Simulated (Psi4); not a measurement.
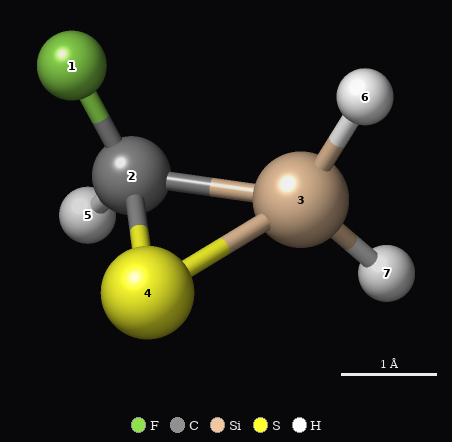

The structure as given in the input (ball-and-stick view, seen at a tilt; atoms are numbered from 1 in the order of the input). Bond lengths as drawn: C–F 1.37 Å, C–H 1.09 Å, C–S 1.84 Å, C–Si 1.86 Å, H–Si 1.48 Å and S–Si 2.09 Å.

Run report: CH$_{3}$FSSi, single-point calculation

- system: CH$_{3}$FSSi
- method: PBE0/def2-TZVP, RKS (Psi4 1.11)

The geometry comes from this level: PBE0-D4/def2-TZVP.

The input (ch3fssi.inp):
```
memory 1600 MB

molecule {
  0 1
  F     -1.909000     0.103100     0.435700
  C     -0.813100     0.144100    -0.378100
  Si     0.883100    -0.025600     0.355100
  S     -0.085400    -1.497300    -0.777900
  H     -1.031700     0.735800    -1.262900
  H      0.977500    -0.211900     1.817300
  H      2.039800     0.683800    -0.235000
  symmetry c1
}

set basis def2-TZVP
set scf_type df
set guess core

result, w = energy('pbe0', return_wfn=True)
print_variables()
```

Run on 1 thread of Intel Xeon (Granite Rapids), 16 GiB of memory available, shared host.

Command:
```bash
psi4 -n 1 ch3fssi.inp ch3fssi.out
```

Log:
```
Psi4 1.11 release

   => Loading Basis Set <=

    Name: DEF2-TZVP
    Role: ORBITAL
    Keyword: BASIS

         ---------------------------------------------------------
                                   SCF
                              RKS Reference
                        1 Threads,   1525 MiB Core
         ---------------------------------------------------------

  ==> Geometry <==

    Molecular point group: c1
    Full point group: C1

    Geometry (in Angstrom), charge = 0, multiplicity = 1:

       Center              X                  Y                   Z               Mass
    ------------   -----------------  -----------------  -----------------  -----------------
         F           -1.674374057845     0.567955790488     0.551418448602    18.998403162730
         C           -0.578474057845     0.608955790488    -0.262381551398    12.000000000000
         SI           1.117725942155     0.439255790488     0.470818448602    27.976926534650
         S            0.149225942155    -1.032444209512    -0.662181551398    31.972071174400
         H           -0.797074057845     1.200655790488    -1.147181551398     1.007825032230
         H            1.212125942155     0.252955790488     1.933018448602     1.007825032230
         H            2.274425942155     1.148655790488    -0.119281551398     1.007825032230

  Running in c1 symmetry.

  Rotational constants: A =      0.20800  B =      0.14823  C =      0.09608 [cm^-1]
  Rotational constants: A =   6235.81530  B =   4443.95940  C =   2880.41204 [MHz]
  Nuclear repulsion =  213.440671552332788

  Charge       = 0
  Multiplicity = 1
  Electrons    = 48
  Nalpha       = 24
  Nbeta        = 24

  ==> Algorithm <==

  SCF Algorithm Type is DF.
  DIIS enabled.
  MOM disabled.
  Fractional occupation disabled.
  Guess Type is CORE.
  Energy threshold   = 1.00e-06
  Density threshold  = 1.00e-06
  Integral threshold = 1.00e-12

  ==> Primary Basis <==

  Basis Set: DEF2-TZVP
    Blend: DEF2-TZVP
    Number of shells: 60
    Number of basis functions: 154
    Number of Cartesian functions: 174
    Spherical Harmonics?: true
    Max angular momentum: 3

  ==> DFT Potential <==

   => LibXC <=

    Version 7.1.2

   => Composite Functional: PBE0 <=

    PBE0 Hyb-GGA Exchange-Correlation Functional

    Deriv               =              1
    GGA                 =           TRUE
    Meta                =          FALSE

    Exchange Hybrid     =           TRUE
    MP2 Hybrid          =          FALSE

   => Exchange Functionals <=

    0.7500   Perdew, Burke & Ernzerhof

   => Exact (HF) Exchange <=

    0.2500               HF

   => Correlation Functionals <=

    1.0000   Perdew, Burke & Ernzerhof

   => LibXC Density Thresholds  <==

    XC_HYB_GGA_XC_PBEH:  1.00E-15

   => Molecular Quadrature <=

    Radial Scheme          =       TREUTLER
    Pruning Scheme         =           NONE
    Nuclear Scheme         =       TREUTLER

    Blocking Scheme        =         OCTREE
    BS radius alpha        =              1
    Pruning alpha          =              1
    Radial Points          =             75
    Spherical Points       =            302
    Total Points           =         151350
    Total Blocks           =           1186
    Max Points             =            256
    Max Functions          =            150
    Weights Tolerance      =       1.00E-15

   => Loading Basis Set <=

    Name: (DEF2-TZVP AUX)
    Role: JKFIT
    Keyword: DF_BASIS_SCF

  ==> Integral Setup <==

  DFHelper Memory: AOs need 0.086 GiB; user supplied 0.601 GiB.
  SCF_SUBTYPE=INCORE selected. In-core MEM_DF algorithm will be used.
  Using in-core AOs.

  ==> MemDFJK: Density-Fitted J/K Matrices <==

    J tasked:                   Yes
    K tasked:                   Yes
    wK tasked:                   No
    Memory [MiB]:               615
    Algorithm:                 Core
    Schwarz Cutoff:           1E-12
    Mask sparsity (%):       2.8757
    Fitting Condition:        1E-10

   => Auxiliary Basis Set <=

  Basis Set: (DEF2-TZVP AUX)
    Blend: DEF2-UNIVERSAL-JKFIT
    Number of shells: 144
    Number of basis functions: 462
    Number of Cartesian functions: 552
    Spherical Harmonics?: true
    Max angular momentum: 4

  Cached 100.0% of DFT collocation blocks in 0.516 [GiB].

  Minimum eigenvalue in the overlap matrix is 1.1420262965E-03.
  Reciprocal condition number of the overlap matrix is 1.7362964405E-04.
    Using symmetric orthogonalization.

  ==> Pre-Iterations <==

  SCF Guess: Core (One-Electron) Hamiltonian.

   -------------------------------------------------------
    Irrep   Nso     Nmo     Nalpha   Nbeta   Ndocc  Nsocc
   -------------------------------------------------------
     A        154     154      24      24      24       0
   -------------------------------------------------------
    Total     154     154      24      24      24       0
   -------------------------------------------------------

  ==> Iterations <==

                           Total Energy        Delta E     RMS |[F,P]|

   @DF-RKS iter   1:  -720.83814424867558   -7.20838e+02   1.42858e-01 ADIIS
   @DF-RKS iter   2:  -603.56238011521407    1.17276e+02   6.97336e-02 ADIIS/DIIS
   @DF-RKS iter   3:  -777.09373260830898   -1.73531e+02   5.27915e-02 ADIIS/DIIS
   @DF-RKS iter   4:  -781.17555963302436   -4.08183e+00   6.22815e-02 ADIIS/DIIS
   @DF-RKS iter   5:  -824.25229768013457   -4.30767e+01   1.38809e-02 ADIIS/DIIS
   @DF-RKS iter   6:  -816.90093753538952    7.35136e+00   2.50846e-02 ADIIS/DIIS
   @DF-RKS iter   7:  -826.60455101888556   -9.70361e+00   6.12747e-03 ADIIS/DIIS
   @DF-RKS iter   8:  -827.02421889765469   -4.19668e-01   2.58472e-03 ADIIS/DIIS
   @DF-RKS iter   9:  -827.04919521181807   -2.49763e-02   2.12071e-03 ADIIS/DIIS
   @DF-RKS iter  10:  -827.09888631215017   -4.96911e-02   1.71364e-04 ADIIS/DIIS
   @DF-RKS iter  11:  -827.09911946942611   -2.33157e-04   4.94236e-05 DIIS
   @DF-RKS iter  12:  -827.09914972420324   -3.02548e-05   1.91836e-05 DIIS
   @DF-RKS iter  13:  -827.09915304660240   -3.32240e-06   3.04825e-06 DIIS
   @DF-RKS iter  14:  -827.09915316303591   -1.16434e-07   1.11332e-06 DIIS
   @DF-RKS iter  15:  -827.09915318025764   -1.72217e-08   2.03008e-07 DIIS
  Energy and wave function converged.

  ==> Post-Iterations <==

   Electrons on quadrature grid:
      Ntotal   =   48.0000000031 ; deviation = 3.110e-09

    Orbital Energies [Eh]
    ---------------------

    Doubly Occupied:

       1A    -89.026343     2A    -66.276975     3A    -24.773203
       4A    -10.334495     5A     -8.006134     6A     -5.941611
       7A     -5.939396     8A     -5.935121     9A     -5.358305
      10A     -3.693406    11A     -3.691411    12A     -3.690551
      13A     -1.247344    14A     -0.824893    15A     -0.647580
      16A     -0.560498    17A     -0.535539    18A     -0.484245
      19A     -0.471622    20A     -0.397210    21A     -0.391516
      22A     -0.336578    23A     -0.292055    24A     -0.276518

    Virtual:

      25A     -0.025977    26A      0.003960    27A      0.029992
      28A      0.035783    29A      0.057494    30A      0.096543
      31A      0.116086    32A      0.145304    33A      0.161087
      34A      0.171026    35A      0.191020    36A      0.215951
      37A      0.227539    38A      0.240728    39A      0.252830
      40A      0.286042    41A      0.322021    42A      0.327461
      43A      0.358397    44A      0.374783    45A      0.377270
      46A      0.403390    47A      0.423206    48A      0.446034
      49A      0.487915    50A      0.498170    51A      0.504420
      52A      0.570235    53A      0.586661    54A      0.589763
      55A      0.611826    56A      0.688505    57A      0.719718
      58A      0.764137    59A      0.827253    60A      0.844432
      61A      0.864087    62A      0.886871    63A      0.937555
      64A      0.963988    65A      0.985299    66A      0.998763
      67A      1.025445    68A      1.043221    69A      1.074995
      70A      1.078607    71A      1.140765    72A      1.160720
      73A      1.201114    74A      1.219255    75A      1.248948
      76A      1.272952    77A      1.331121    78A      1.381560
      79A      1.487028    80A      1.489361    81A      1.515401
      82A      1.528353    83A      1.540255    84A      1.585606
      85A      1.602913    86A      1.624660    87A      1.637602
      88A      1.711657    89A      1.739162    90A      1.765324
      91A      1.793643    92A      1.836368    93A      1.850606
      94A      1.859655    95A      1.877296    96A      1.916506
      97A      1.943976    98A      1.993075    99A      1.999227
     100A      2.035271   101A      2.152237   102A      2.193346
     103A      2.234214   104A      2.260343   105A      2.293734
     106A      2.332785   107A      2.396336   108A      2.410277
     109A      2.495117   110A      2.518524   111A      2.539953
     112A      2.719833   113A      2.743642   114A      2.763118
     115A      2.871605   116A      2.878061   117A      3.044842
     118A      3.128537   119A      3.151518   120A      3.218940
     121A      3.252150   122A      3.318278   123A      3.337579
     124A      3.435185   125A      3.539407   126A      3.581913
     127A      3.622043   128A      3.759645   129A      3.790235
     130A      3.954988   131A      4.251863   132A      5.145267
     133A      6.173738   134A      6.209616   135A      6.567433
     136A      6.890685   137A      6.891367   138A      6.969007
     139A      6.982695   140A      7.212889   141A      7.253783
     142A      7.300976   143A      8.352797   144A      8.381538
     145A      8.758202   146A      8.808487   147A      8.963363
     148A      9.012662   149A      9.068737   150A      9.420386
     151A     11.159639   152A     18.908687   153A     22.278515
     154A     57.239958

    Final Occupation by Irrep:
              A
    DOCC [    24 ]
    NA   [    24 ]
    NB   [    24 ]

  @DF-RKS Final Energy:  -827.09915318025764

   => Energetics <=

    Nuclear Repulsion Energy =            213.4406715523327875
    One-Electron Energy =               -1568.9018086453604610
    Two-Electron Energy =                 576.1911655477788372
    DFT Exchange-Correlation Energy =     -47.8291816350087728
    Empirical Dispersion Energy =           0.0000000000000000
    VV10 Nonlocal Energy =                  0.0000000000000000
    Total Energy =                       -827.0991531802576446

Computation Completed

Properties will be evaluated at   0.000000,   0.000000,   0.000000 [a0]

Properties computed using the SCF density matrix

 Multipole Moments:

 ------------------------------------------------------------------------------------
     Multipole            Electronic (a.u.)      Nuclear  (a.u.)        Total (a.u.)
 ------------------------------------------------------------------------------------

 L = 1.  Multiply by 2.5417464519 to convert [e a0] to [Debye]
 Dipole X            :         -3.4601420            4.1291370            0.6689951
 Dipole Y            :         -1.3783086            1.8860940            0.5077854
 Dipole Z            :         -0.1269812            0.0974825           -0.0294987
 Magnitude           :                                                    0.8403991

 ------------------------------------------------------------------------------------

	total time  =          8 seconds =       0.13 minutes

  Variable Map:
  ----------------------------------------------------------------------------
  "CURRENT ENERGY"              =>    -827.099153180258
  "CURRENT REFERENCE ENERGY"    =>    -827.099153180258
  "DD SOLVATION ENERGY"         =>       0.000000000000
  "DFT FUNCTIONAL TOTAL ENERGY" =>    -827.099153180258
  "DFT TOTAL ENERGY"            =>    -827.099153180258
  "DFT VV10 ENERGY"             =>       0.000000000000
  "DFT XC ENERGY"               =>     -47.829181635009
  "GRID ELECTRONS ALPHA"        =>      24.000000001555
  "GRID ELECTRONS BETA"         =>      24.000000001555
  "GRID ELECTRONS TOTAL"        =>      48.000000003110
  "NUCLEAR REPULSION ENERGY"    =>     213.440671552333
  "ONE-ELECTRON ENERGY"         =>   -1568.901808645360
  "PCM POLARIZATION ENERGY"     =>       0.000000000000
  "PE ENERGY"                   =>       0.000000000000
  "SCF ITERATION ENERGY"        =>    -827.099153180258
  "SCF ITERATIONS"              =>      15.000000000000
  "SCF TOTAL ENERGY"            =>    -827.099153180258
  "TWO-ELECTRON ENERGY"         =>     576.191165547779
  "XC GRID RADIAL POINTS"       =>      75.000000000000
  "XC GRID SPHERICAL POINTS"    =>     302.000000000000
  "XC GRID TOTAL POINTS"        =>  151350.000000000000

  Array Variable Map:
  ----------------------------------------------------------------------------
  "CURRENT DIPOLE"              =>       0.668995080669 ... -0.029498668279 1 by 3
  "SCF DIPOLE"                  =>       0.668995080669 ... -0.029498668279 1 by 3
  "SCF TOTAL ENERGIES"          =>    -720.838144248676 ... -827.099153180258 1 by 15

    Psi4 run time: 0:00:07.47
```

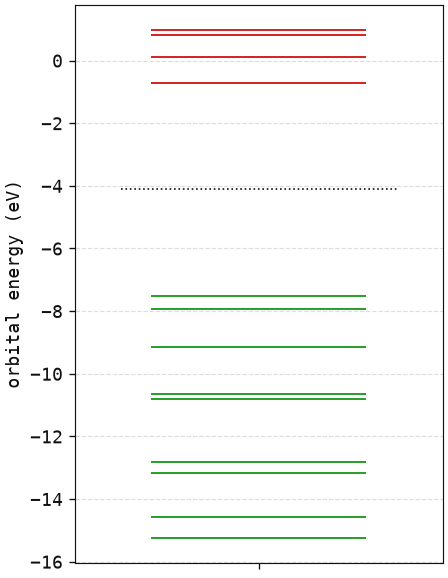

Orbital energies near the frontier; the dotted line parts filled from empty levels, and levels within 0.02 eV of each other stand side by side. Highest filled −7.52 eV, lowest empty −0.71 eV, 6.81 eV apart.

Summary:

- outcome: converged
- total energy: −827.099153 hartree
- basis functions: 154
- HOMO: −7.52 eV
- LUMO: −0.71 eV
- dipole moment: 2.14 D
- wall time: 8.4 s
- peak memory: 0.82 GiB
